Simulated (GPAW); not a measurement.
# Near-edge structure at the Se K edge of Se on a S site in VS2 monolayer, part 2 of 3

What would an atomic-resolution core-loss or X-ray measurement see at and around this defect? System: Se on a S site in VS2 monolayer.

GPAW 26.7.0; X-ray absorption from dipole matrix elements to empty bands, plane-wave PAW PBE.

So far. Step 3 (The field without a hole): The mesh shows no gap, so the system is treated as a metal and the core electron is put at the Fermi level (neutral cell).

### Step 5. Spectrum with XCH, Se atom 8

The holes are 8.4 Å apart. In GPAW the data set carries the hole's charge, so charge=0 means a charged cell and charge=-1 a neutral one. The excited electron is kept in the cell, where it fills the lowest empty states and screens the hole. After the field has converged, empty bands are computed with the density fixed and the dipole matrix elements are summed.

The absorber has 3 V at 2.50 Å (pyramidal; the defect atom itself).

xas.py reads:

```python
import numpy as np
from ase import Atoms
from ase.parallel import parprint, paropen
from gpaw import GPAW, PW, FermiDirac, Mixer, MixerDif, setup_paths
from gpaw.test import gen
setup_paths.insert(0, '.')
gen('Se', name='fch1s', xcname='PBE', corehole=(1, 0, 1), write_xml=True)
from gpaw.mpi import world
world.barrier()

atoms = Atoms('V7SeS13',
    cell=[[-7.925, 2.74530053, 0],
     [1.585, -8.23590159, 0],
     [0, 0, 12.57]],
    scaled_positions=[[0.0038373, 0.0029943, 0.4989285],
     [0.4285711, 0.1428568, 0.498878],
     [0.8573517, 0.2855906, 0.4990148],
     [0.2858374, 0.4289038, 0.4990162],
     [0.7134424, 0.5675913, 0.4989283],
     [0.1425244, 0.7140765, 0.4990152],
     [0.5684336, 0.8579854, 0.4989283],
     [0.7619049, 0.8095235, 0.6321709],
     [0.1913617, 0.9527079, 0.6174575],
     [0.6187196, 0.0957956, 0.6174573],
     [0.0485054, 0.2391211, 0.6175438],
     [0.4756317, 0.3800664, 0.6174578],
     [0.9049004, 0.5229221, 0.6175432],
     [0.3323073, 0.6665287, 0.6175436],
     [0.7619036, 0.8095239, 0.3856765],
     [0.1909185, 0.9521451, 0.3807996],
     [0.6192832, 0.0959162, 0.3808002],
     [0.0476639, 0.2386533, 0.3808808],
     [0.4755109, 0.3805093, 0.3808002],
     [0.9052745, 0.5237644, 0.3808813],
     [0.3327762, 0.6661536, 0.38088]],
    pbc=True)
atoms.calc = calc = GPAW(legacy_gpaw=True, mode=PW(400, force_complex_dtype=True), xc='PBE', setups={7: 'fch1s'},
    kpts={'size': (2, 2, 1), 'gamma': True}, occupations=FermiDirac(0.1),
    charge=-1, mixer=Mixer(0.05, 8, 50), maxiter=150,
    convergence={'density': 0.0001, 'eigenstates': 1e-6}, txt='scf.txt')
energy = atoms.get_potential_energy() + calc.get_reference_energy()
ef = calc.get_fermi_level()
out = dict(energy=energy, fermi=ef, forces=atoms.get_forces().tolist())
parprint(f'all-electron energy {energy:.4f} eV, Fermi level {ef:.4f} eV')
ev = np.array([[calc.get_eigenvalues(k, s) for k in range(len(calc.get_ibz_k_points()))] for s in range(calc.get_number_of_spins())])
out['homo'], out['lumo'], out['counts'] = ev[ev < ef].max(), ev[ev > ef].min(), sorted(set((ev < ef).sum((0, 2)).tolist()))
out['filled'] = (ev[:, 0] < ef).sum(1).tolist()

from ase.units import Ha
from gpaw.xas import dipole_matrix_elements
nb = int(calc.get_number_of_electrons() / 2) + 249
top, nb = nb, nb + 8 + nb // 12
nscf = calc.fixed_density(kpts={'size': (3, 3, 1), 'gamma': True}, nbands=nb,
    convergence={'bands': top, 'eigenstates': 1e-5}, maxiter=60, txt='nscf.txt')
cell = atoms.cell.array
ops = [cell.T @ U.T @ np.linalg.inv(cell.T) for U in nscf.wfs.kd.symmetry.op_scc]
E = np.arange(-6, 28, 0.1)
fwhm = np.interp(E, [4, 25], [2.33, 3.5])
Y, X, zero, highest = 0, 0, 1e9, 1e9
for spin in range(nscf.get_number_of_spins()):
    wfs = nscf.wfs
    A = dipole_matrix_elements(wfs.setups[7])
    eps = np.zeros((wfs.kd.nibzkpts, nb))
    d = np.zeros((3, A.shape[1], wfs.kd.nibzkpts, nb), complex)
    for kpt in wfs.kpt_u:
        if kpt.s == spin and 7 in kpt.P_ani:
            eps[kpt.k] = kpt.eps_n * Ha
            d[:, :, kpt.k] = (kpt.weight * wfs.nspins / 2) ** 0.5 * np.inner(A, kpt.P_ani[7])
    world.sum(eps)
    world.sum(d)
    T = np.einsum('amkn,bmkn->abkn', d, d.conj()).real
    T = sum(np.einsum('ai,ijkn,bj->abkn', R, T, R) for R in ops) / len(ops)
    empty = eps > ef
    zero, highest = min(zero, eps[empty].min()), min(highest, eps[:, top - 1].min())
    lines = [(eps, T, empty)] if spin == 0 else lines + [(eps, T, empty)]
for eps, T, empty in lines:
    f = np.einsum('aakn->akn', T).reshape(3, -1)
    x = eps.ravel() - zero
    w = np.interp(x, E, fwhm) / 2.35482
    g = np.exp(-0.5 * ((E[:, None] - x) / w) ** 2) / (w * (2 * np.pi) ** 0.5)
    Y = Y + (f * empty.ravel()) @ g.T
    X = X + (f * ~empty.ravel()) @ g.T
out.update(E=E.round(2).tolist(), xas=Y.tolist(), xes=X.tolist(), zero=zero, valid=highest - zero, nk=len(eps), nb=nb)
for i in range(0, len(E), 10):
    parprint(f'{E[i]:7.2f}', *(f'{v:10.3e}' for v in Y[:, i]))
import json
with paropen('out.json', 'w') as f:
    json.dump(out, f)
```

On the command line:

```bash
$ OMP_NUM_THREADS=1 mpirun -n 4 gpaw python xas.py
```

Numbers of over 12 decimals in the logs are rounded to 6 here.

The program printed:

```text
Input parameters:
  charge: -1
  convergence: {density: 0.0001,
                eigenstates: 1e-06}
  kpts: {gamma: True,
         size: (2, 2, 1)}
  maxiter: 150
  mixer: {backend: pulay,
          beta: 0.05,
          method: separate,
          nmaxold: 8,
          weight: 50}
  mode: {ecut: 400.0,
         force_complex_dtype: True,
         name: pw}
  occupations: {fixmagmom: False,
                name: fermi-dirac,
                width: 0.1}
  setups: {7: fch1s}
  xc: PBE

Initialize ...

[... PAW data sets ...]

Reference energy: -375292.752823  # eV

Spin-paired calculation

[... convergence settings ...]
Symmetries present (total): 1
  [... symmetry matrices ...]

4 k-points: 2 x 2 x 1 Monkhorst-Pack grid + [1/4,1/4,0.000000]
4 k-points in the irreducible part of the Brillouin zone
       k-points in crystal coordinates                weights
   0:     0.00000000    0.00000000    0.00000000          1/4
   1:     0.00000000    0.50000000    0.00000000          1/4
   2:     0.50000000    0.00000000    0.00000000          1/4
   3:     0.50000000    0.50000000    0.00000000          1/4

Wave functions: Plane wave expansion
  Cutoff energy: 400.000 eV
  Number of coefficients (min, max): 13907, 13962
  Pulay-stress correction: 0.000000 eV/Ang^3 (de/decut=0.000000)
  Using FFTW library
  Wavefunction extrapolation:
    Improved wavefunction reuse through dual PAW basis

Occupation numbers: Fermi-Dirac:
  width: 0.1000  # eV

Eigensolver
   Davidson(niter=2)

Densities:
  Coarse grid: 40*40*60 grid
  Fine grid: 80*80*120 grid
  Total Charge: 0.000000

Density mixing:
  Method: separate
  Backend: pulay
  Linear mixing parameter: 0.05
  old densities: 8
  Width of damping distribution: 1.1
  Damping of long wavelength oscillations: 50

[... Hamiltonian set-up ...]
Number of atoms: 21
Number of atomic orbitals: 147
Number of bands in calculation: 110
Number of valence electrons: 176
Bands to converge: occupied

... initialized

Initializing position-dependent things.

Density initialized from atomic densities
Creating initial wave functions:
  110 bands from LCAO basis set

                S

           S      S       S
            VSe     V      V
              V S   S V
                      S
           S    V S     V S
             S      S

                      S

Atomic positions and initial magnetic moments

Positions:
   0 V     -0.025665   -0.014126    6.271531    ( 0.0000,  0.0000,  0.0000)
   1 V     -3.169998    0.000002    6.270896    ( 0.0000,  0.0000,  0.0000)
   2 V     -6.341851    0.001592    6.272616    ( 0.0000,  0.0000,  0.0000)
   3 V     -1.585449   -2.747700    6.272634    ( 0.0000,  0.0000,  0.0000)
   4 V     -4.754399   -2.716012    6.271529    ( 0.0000,  0.0000,  0.0000)
   5 V      0.002305   -5.489791    6.272621    ( 0.0000,  0.0000,  0.0000)
   6 V     -3.144929   -5.505762    6.271529    ( 0.0000,  0.0000,  0.0000)
[...]
18 S     -3.165317   -1.828417    4.786659    ( 0.0000,  0.0000,  0.0000)
  19 S     -6.344134   -1.828421    4.787678    ( 0.0000,  0.0000,  0.0000)
  20 S     -1.581398   -4.572805    4.787662    ( 0.0000,  0.0000,  0.0000)

Unit cell:
           periodic     x           y           z      points  spacing
  1. axis:    yes   -7.925000    2.745301    0.000000    40     0.1816
  2. axis:    yes    1.585000   -8.235902    0.000000    40     0.1816
  3. axis:    yes    0.000000    0.000000   12.570000    60     0.2095

  Lengths:   8.387032   8.387032  12.570000
  Angles:   90.000000  90.000000 120.000000

Effective grid spacing dv^(1/3) = 0.1998

iter:   1  -153.277435
iter:   2  -149.591102   -0.29  -1.17
iter:   3  -147.372291   -0.77  -1.25
iter:   4  -145.661335   -0.90  -1.32
iter:   5  -145.036180   -1.39  -1.42
iter:   6  -144.907555   -1.64  -1.55
iter:   7  -145.170481   -1.68  -1.68
iter:   8  -144.949999   -1.98  -1.82
iter:   9  -144.936447   -2.79  -2.17
iter:  10  -144.938922c  -2.68  -2.33
iter:  11  -144.908166c  -3.02  -2.37
iter:  12  -144.907326c  -3.17  -2.62
iter:  13  -144.905508c  -3.19  -2.63
iter:  14  -144.905405c  -3.33  -2.85
iter:  15  -144.902759c  -4.02  -2.86
iter:  16  -144.902188c  -4.11  -3.08
iter:  17  -144.902315c  -4.61  -3.43
iter:  18  -144.901817c  -4.95  -3.44
iter:  19  -144.901722c  -5.55  -3.67
iter:  20  -144.901700c  -5.34  -3.75
iter:  21  -144.901718c  -5.91  -3.86
iter:  22  -144.901773c  -5.97  -4.00c
iter:  23  -144.901738c  -6.09c -4.07c

Converged after 23 iterations.

Dipole moment: (18.712809, -21.291734, 0.128704) |e|*Ang

Energy contributions relative to reference atoms: (reference = -375292.752823)

Kinetic:        +84.792468
Potential:     -101.746875
External:        +0.000000
XC:            -129.084069
Entropy (-ST):   -0.501235
Local:           +1.387355
SIC:             +0.000000
--------------------------
Free energy:   -145.152356
Extrapolated:  -144.901738

Showing only first 2 kpts
 Kpt  Band  Eigenvalues  Occupancy
  0    86     -0.10807    1.67592
  0    87     -0.10806    1.67591
  0    88     -0.10439    1.66580
  0    89     -0.08979    1.62318

  1    86     -0.20352    1.86142
  1    87      0.16322    0.51092
  1    88      0.19098    0.41263
[...]
Fermi level: 0.05625

No gap
No difference between direct/indirect transitions

Forces in eV/Ang:
  0 V    -0.36236   -0.20817   -0.19830
  1 V     0.00002   -0.00000    0.07812
  2 V     0.04158    0.04285    0.01230
  3 V    -0.05774    0.01467    0.01204
  4 V     0.00099    0.41790   -0.19815
  5 V     0.01617   -0.05743    0.01213
  6 V     0.36140   -0.20983   -0.19819
[...]
18 S    -0.08918   -0.01538    0.01007
 19 S     0.08353   -0.00645   -0.01760
 20 S    -0.04735   -0.06919   -0.01753
Scalar-relativistic atomic PBE calculation for Se (Selenium, Z=34)
Core hole in 1s state (1s occupation: 1.0)
600 radial gridpoints.
|------------------------------------------------|
|------------------------------------------------|
[... the atom generator's iteration count ...]

Energy contributions:
-------------------------
Kinetic:    +1995.332652
XC:           -77.338929
Potential:  -3880.415820
-------------------------
Total:      -1962.422097

state      eigenvalue         ekin         rmax
-----------------------------------------------
1s^1.0 :  -474.645999   596.265971        0.029
2s^2.0 :   -62.888667   119.745014        0.161
2p^6.0 :   -56.461753   117.818727        0.128
3s^2.0 :    -8.979962    28.652734        0.489
3p^6.0 :    -6.776424    26.375695        0.482
3d^10.0:    -2.889029    21.572423        0.430
4s^2.0 :    -1.099374     4.413458        1.422
4p^4.0 :    -0.643622     3.138376        1.627
-----------------------------------------------
(units: Bohr and Hartree)

Generating PAW setup
Kinetic energy of the core from tauc = 1996.400626
Cutoffs:
rc(s)=1.600
rc(p)=1.900
rc(d)=1.600
rc(vbar)=1.440
rc(comp)=1.600
rc(nct)=1.900

Kinetic energy of the core states: 1973.952231
Charge: 1.0
Core electrons: 27.0
Valence electrons: 6.0
Pseudo-core charge: 0.683671
Shape function alpha=3.906
Pseudo-electron charge 7.110734
state    eigenvalue         norm
--------------------------------
4s(2) :    -1.099374     1.141074
*s    :    -0.099374
4p(4) :    -0.643622     1.036229
*p    :     0.356378
*d    :     0.000000
--------------------------------

Diagonalizing with gridspacing h=0.050

state   all-electron     PAW
-------------------------------
4s:      -1.099374    -1.100023
4p:      -0.643622    -0.644201
*d:                   -0.133486
*f:                   -0.018142
-------------------------------
all-electron energy -375437.6546 eV, Fermi level 0.0562 eV
[...]
25.00  9.073e-08  9.085e-08  7.206e-08
  26.00  7.541e-08  7.591e-08  6.667e-08
  27.00  5.699e-08  5.804e-08  5.366e-08
```

Run time: 7.4 min. Hardware: 4 MPI ranks of Arm Neoverse V1, shared host; peak memory 0.75 GiB; 30 min of CPU time.

The Se K spectrum, Se atom 8, excited-electron core hole (neutral cell) (energy from the lowest empty level; intensity scaled to a mean of 1 over the first 20 eV):

```csv
E (eV),isotropic,ε ∥ x,ε ∥ z
-2.0,0.01,0.01,0.00
-0.5,0.20,0.26,0.07
1.0,1.32,1.59,0.77
2.5,1.77,1.90,1.50
4.0,0.62,0.57,0.72
5.5,0.23,0.11,0.48
7.0,0.60,0.32,1.17
8.5,0.97,0.84,1.23
10.0,1.08,1.19,0.87
11.5,1.31,1.42,1.08
13.0,1.32,1.32,1.31
14.5,1.09,1.04,1.17
16.0,0.93,0.97,0.86
17.5,0.88,0.89,0.86
19.0,0.95,0.89,1.08
20.5,1.17,1.11,1.29
22.0,1.33,1.37,1.25
```

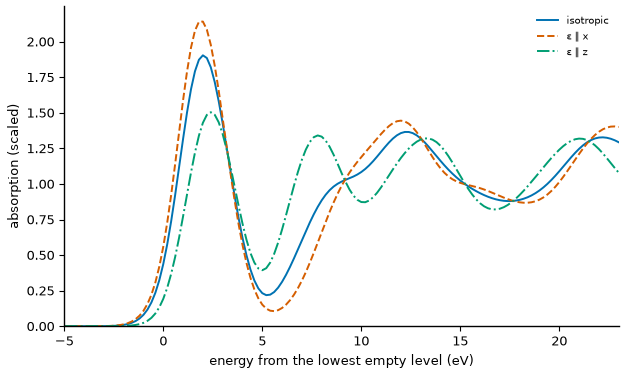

The Se K edge, Se atom 8, excited-electron core hole (neutral cell): main maxima at 2.0 and 12.2 eV.

Main maxima below 22 eV (height): 2.0 eV (1.90) and 12.2 eV (1.37). A K edge sees empty p states; the first features are Se p mixed into the empty d states of the V neighbours, and the broad ones above probably into the cations' higher empty bands.

The energy difference (zero at 12692 eV) isn't read as a photon energy: for so heavy an absorber the terms left out (the hole's spin, the functional's error) amount to tens of eV or more.

### Step 6. Cell without a hole, the energy reference

The absorbing element, whose data set is made anew, changes for the next run, so it gets a reference energy of its own.

scf.py reads:

```python
import numpy as np
from ase import Atoms
from ase.parallel import parprint, paropen
from gpaw import GPAW, PW, FermiDirac, Mixer, MixerDif, setup_paths
from gpaw.test import gen
setup_paths.insert(0, '.')
gen('V', name='nch1s', xcname='PBE', corehole=(1, 0, 0), write_xml=True)
from gpaw.mpi import world
world.barrier()

atoms = Atoms('V7SeS13',
    cell=[[-7.925, 2.74530053, 0],
     [1.585, -8.23590159, 0],
     [0, 0, 12.57]],
    scaled_positions=[[0.0038373, 0.0029943, 0.4989285],
     [0.4285711, 0.1428568, 0.498878],
     [0.8573517, 0.2855906, 0.4990148],
     [0.2858374, 0.4289038, 0.4990162],
     [0.7134424, 0.5675913, 0.4989283],
     [0.1425244, 0.7140765, 0.4990152],
     [0.5684336, 0.8579854, 0.4989283],
     [0.7619049, 0.8095235, 0.6321709],
     [0.1913617, 0.9527079, 0.6174575],
     [0.6187196, 0.0957956, 0.6174573],
     [0.0485054, 0.2391211, 0.6175438],
     [0.4756317, 0.3800664, 0.6174578],
     [0.9049004, 0.5229221, 0.6175432],
     [0.3323073, 0.6665287, 0.6175436],
     [0.7619036, 0.8095239, 0.3856765],
     [0.1909185, 0.9521451, 0.3807996],
     [0.6192832, 0.0959162, 0.3808002],
     [0.0476639, 0.2386533, 0.3808808],
     [0.4755109, 0.3805093, 0.3808002],
     [0.9052745, 0.5237644, 0.3808813],
     [0.3327762, 0.6661536, 0.38088]],
    pbc=True)
atoms.calc = calc = GPAW(legacy_gpaw=True, mode=PW(400, force_complex_dtype=True), xc='PBE', setups={0: 'nch1s'},
    kpts={'size': (2, 2, 1), 'gamma': True}, occupations=FermiDirac(0.1),
    charge=0, mixer=Mixer(0.05, 8, 50), maxiter=150,
    convergence={'density': 0.0001, 'eigenstates': 1e-6}, txt='scf.txt')
energy = atoms.get_potential_energy() + calc.get_reference_energy()
ef = calc.get_fermi_level()
out = dict(energy=energy, fermi=ef, forces=atoms.get_forces().tolist())
parprint(f'all-electron energy {energy:.4f} eV, Fermi level {ef:.4f} eV')
ev = np.array([[calc.get_eigenvalues(k, s) for k in range(len(calc.get_ibz_k_points()))] for s in range(calc.get_number_of_spins())])
out['homo'], out['lumo'], out['counts'] = ev[ev < ef].max(), ev[ev > ef].min(), sorted(set((ev < ef).sum((0, 2)).tolist()))
out['filled'] = (ev[:, 0] < ef).sum(1).tolist()
import json
with paropen('out.json', 'w') as f:
    json.dump(out, f)
```

On the command line:

```bash
$ OMP_NUM_THREADS=1 mpirun -n 4 gpaw python scf.py
```

The program printed:

```text
Input parameters:
  convergence: {density: 0.0001,
                eigenstates: 1e-06}
  kpts: {gamma: True,
         size: (2, 2, 1)}
  maxiter: 150
  mixer: {backend: pulay,
          beta: 0.05,
          method: separate,
          nmaxold: 8,
          weight: 50}
  mode: {ecut: 400.0,
         force_complex_dtype: True,
         name: pw}
  occupations: {fixmagmom: False,
                name: fermi-dirac,
[...]
4s(2) :    -0.172778     1.004028
3p(6) :    -1.618558     0.168453
4p(0) :    -0.053074     0.990430
3d(3) :    -0.189773     0.438318
*d    :     0.810227
--------------------------------

Diagonalizing with gridspacing h=0.050

state   all-electron     PAW
-------------------------------
3s:      -2.580628    -2.580982
3p:      -1.618558    -1.619440
3d:      -0.189773    -0.190347
*f:                    0.065664
-------------------------------
all-electron energy -388129.9357 eV, Fermi level -0.0607 eV
[key lines of the parts left out:]
Converged after 21 iterations.
Dipole moment: (18.878760, -21.141973, 0.030401) |e|*Ang
Free energy:   -134.129020
Fermi level: -0.06068
```

Elapsed: 78 s, on 4 MPI ranks; peak memory 0.51 GiB.

Reference energy: -388129.936 eV with the cores included.

### Step 7. Spectrum with XCH, V atom 1

The holes are 8.4 Å apart. The excited electron is kept in the cell, where it fills the lowest empty states and screens the hole. After the field has converged, empty bands are computed with the density fixed and the dipole matrix elements are summed.

The absorber has 3 S at 2.34 Å, 2 S at 2.35 Å and 1 Se at 2.50 Å (distorted trigonal prismatic; 2.5 Å from the defect atom).

xas.py: that of step 5 with these lines changed.

```diff
@@ -6,3 +6,3 @@
 setup_paths.insert(0, '.')
-gen('Se', name='fch1s', xcname='PBE', corehole=(1, 0, 1), write_xml=True)
+gen('V', name='fch1s', xcname='PBE', corehole=(1, 0, 1), write_xml=True)
 from gpaw.mpi import world
@@ -36,3 +36,3 @@
     pbc=True)
-atoms.calc = calc = GPAW(legacy_gpaw=True, mode=PW(400, force_complex_dtype=True), xc='PBE', setups={7: 'fch1s'},
+atoms.calc = calc = GPAW(legacy_gpaw=True, mode=PW(400, force_complex_dtype=True), xc='PBE', setups={0: 'fch1s'},
     kpts={'size': (2, 2, 1), 'gamma': True}, occupations=FermiDirac(0.1),
@@ -57,3 +57,3 @@
 E = np.arange(-6, 28, 0.1)
-fwhm = np.interp(E, [4, 25], [2.33, 3.5])
+fwhm = np.interp(E, [4, 25], [1.01, 3.5])
 Y, X, zero, highest = 0, 0, 1e9, 1e9
@@ -61,3 +61,3 @@
     wfs = nscf.wfs
-    A = dipole_matrix_elements(wfs.setups[7])
+    A = dipole_matrix_elements(wfs.setups[0])
     eps = np.zeros((wfs.kd.nibzkpts, nb))
@@ -65,5 +65,5 @@
     for kpt in wfs.kpt_u:
-        if kpt.s == spin and 7 in kpt.P_ani:
+        if kpt.s == spin and 0 in kpt.P_ani:
             eps[kpt.k] = kpt.eps_n * Ha
-            d[:, :, kpt.k] = (kpt.weight * wfs.nspins / 2) ** 0.5 * np.inner(A, kpt.P_ani[7])
+            d[:, :, kpt.k] = (kpt.weight * wfs.nspins / 2) ** 0.5 * np.inner(A, kpt.P_ani[0])
     world.sum(eps)
```

On the command line:

```bash
$ OMP_NUM_THREADS=1 mpirun -n 4 gpaw python xas.py
```

The program printed:

```text
Input parameters:
  charge: -1
  convergence: {density: 0.0001,
                eigenstates: 1e-06}
  kpts: {gamma: True,
         size: (2, 2, 1)}
  maxiter: 150
  mixer: {backend: pulay,
          beta: 0.05,
          method: separate,
          nmaxold: 8,
          weight: 50}
  mode: {ecut: 400.0,
         force_complex_dtype: True,
         name: pw}
  occupations: {fixmagmom: False,
[...]
*d    :     0.291128
--------------------------------

Diagonalizing with gridspacing h=0.050

state   all-electron     PAW
-------------------------------
3s:      -3.293488    -3.293831
3p:      -2.319760    -2.320557
3d:      -0.708872    -0.709477
*f:                   -0.026477
-------------------------------
all-electron energy -382645.5806 eV, Fermi level -0.0723 eV
[...]
26.00  3.899e-07  4.060e-07  4.689e-07
  27.00  3.065e-07  3.247e-07  4.071e-07
[key lines of the parts left out:]
Converged after 23 iterations.
Dipole moment: (18.970023, -21.328347, 0.042146) |e|*Ang
Free energy:   -147.090908
Fermi level: -0.07233
```

Wall time 7.6 min (4 MPI ranks); peak memory 0.78 GiB; 30 min of CPU time.

The V K spectrum, V atom 1, excited-electron core hole (neutral cell) (energy from the lowest empty level; intensity scaled to a mean of 1 over the first 20 eV):

```csv
E (eV),isotropic,ε ∥ x,ε ∥ y,ε ∥ z
-2.0,0.00,0.00,0.00,0.00
-0.5,0.02,0.03,0.03,0.00
1.0,0.12,0.16,0.19,0.00
2.5,0.27,0.31,0.30,0.19
4.0,0.01,0.00,0.00,0.03
5.5,0.30,0.46,0.43,0.01
7.0,0.80,1.08,1.02,0.29
8.5,1.59,1.50,1.46,1.79
10.0,1.95,1.93,2.00,1.92
11.5,1.90,1.99,2.03,1.70
13.0,1.48,1.41,1.40,1.63
14.5,1.33,1.17,1.11,1.71
16.0,0.94,0.85,0.80,1.17
17.5,1.02,1.16,1.12,0.78
19.0,1.29,1.44,1.38,1.04
20.5,1.46,1.48,1.41,1.48
22.0,1.66,1.64,1.62,1.72
```

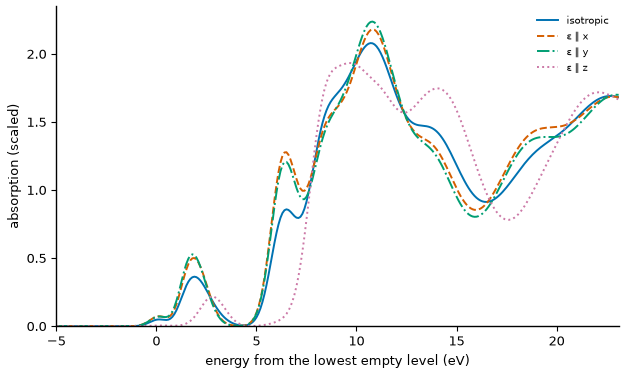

The V K edge, V atom 1, excited-electron core hole (neutral cell): main maxima at 1.9, 6.5 and 10.7 eV.

Main maxima below 22 eV (height): 1.9 eV (0.36), 6.5 eV (0.86) and 10.7 eV (2.08). A K edge sees empty p states. The first eV above the zero hold little dipole weight, as the lowest empty bands are of d character; the main edge, of 4p character, rises through 0.6 near 6 eV above the zero.

The total-energy difference is 5484.35 eV. One term is added: -23.82 eV, since the hole is spin-paired here and a spin-polarised one costs that much less in the free atom (computed apart). The photon energy is then 5460.53 eV. The tabulated edge of the element is 5465 eV. The functional leaves an error of a few eV in such absolute values.

(Part 2 of 3 ends here.)

[Banner, clock and machine lines of the logs are left out without a mark of their own.]

[Logs are printed without paths, hosts, clocks, repeated set-up lines and the standing remarks that a program may print on its own settings, such as how far it seeks lower states.]

[Hosts, paths, dates, database ids (printed as entryN), source tags and the programs' standing remarks are cut or masked in the printed files.]

[Lists of maxima count a maximum above −3 eV only where it reaches 4 % of the highest in the window and stands out from its surroundings by 2 % of it (1.5 % where it reaches 55 %); shoulders and weaker maxima are passed over, and of the rest the first, up to two pre-edge ones and the few strongest are named.]
